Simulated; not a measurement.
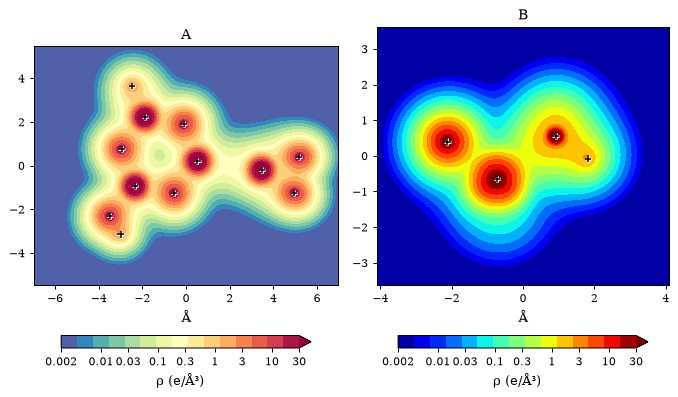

The total electron density of 2 systems, each on a plane through atoms (crosses mark nuclei in the plane).

Method: RKS PBE0-D4/def2-TZVP.

System 1: Ga4H4O8, the plane of atoms O5, Ga3 and O9. Geometry: PBE-D4/def2-SVP; not at a stationary point (largest force 1.3 eV/Å).

```yaml
atoms:
  - { symbol: Ga, position_ang: [-0.2542, 0.0994, -0.0318] }
  - { symbol: Ga, position_ang: [-0.9650, -2.5254, -1.6125] }
  - { symbol: Ga, position_ang: [1.9283, -2.0524, -0.3557] }
  - { symbol: Ga, position_ang: [-1.1359, 2.7487, 0.9763] }
  - { symbol: O, position_ang: [3.5822, -2.6735, -0.0751] }
  - { symbol: O, position_ang: [-1.1727, 0.9022, 1.5068] }
  - { symbol: O, position_ang: [-0.2251, 1.9963, -0.5383] }
  - { symbol: O, position_ang: [-2.3525, 4.0801, 1.1804] }
  - { symbol: O, position_ang: [1.4457, -0.4262, 0.2838] }
  - { symbol: O, position_ang: [-0.8780, 4.3069, 1.8704] }
  - { symbol: O, position_ang: [0.7428, -3.0314, -1.2887] }
  - { symbol: O, position_ang: [-1.4440, -0.9171, -0.9304] }
  - { symbol: H, position_ang: [-1.9901, 0.5147, 1.8712] }
  - { symbol: H, position_ang: [4.0929, -2.0311, 0.4537] }
  - { symbol: H, position_ang: [-1.9511, -3.4143, -2.4190] }
  - { symbol: H, position_ang: [0.5766, 2.4232, -0.8910] }
```

System 2: CH3F3Ti (TiMeF3), the plane of atoms Ti1, C2 and H3. Geometry: r2SCAN-D4/def2-SVP.

```yaml
atoms:
  - { symbol: Ti, position_ang: [-0.0018, 0.0027, -0.9689] }
  - { symbol: C, position_ang: [0.0021, -0.0029, 1.0699] }
  - { symbol: H, position_ang: [-1.0388, 0.0308, 1.4348] }
  - { symbol: H, position_ang: [0.5537, 0.8808, 1.4340] }
  - { symbol: H, position_ang: [0.4936, -0.9234, 1.4292] }
  - { symbol: F, position_ang: [1.6653, -0.0266, -1.4698] }
  - { symbol: F, position_ang: [-0.8106, 1.4640, -1.4607] }
  - { symbol: F, position_ang: [-0.8635, -1.4253, -1.4685] }
```

### Match each panel to its system.

Panel A is system 1, Ga4H4O8: the plane holds Ga, O and H. Ga–O (1.79 Å): ρ is about 0.92 e/Å³ halfway. Panel B is system 2, CH3F3Ti: the plane holds Ti, C, H and F. Ti–F (1.74 Å): the density is about 1.1 e/Å³ at the midpoint.

Cost: of two timed runs behind this (PBE0-D4/def2-TZVP single point; inputs of 8 to 16 atoms), the shorter needed 1.8 s of wall time and the longer 98 s, on 4 threads of Arm Neoverse N1 or Arm Neoverse V2. Launch command of the longer: `dft run in.yaml --threads 4 --pin off --events-out ev --progress --plain --max-ram 6963MiB`. The hosts were shared with other jobs. The program was a development build.
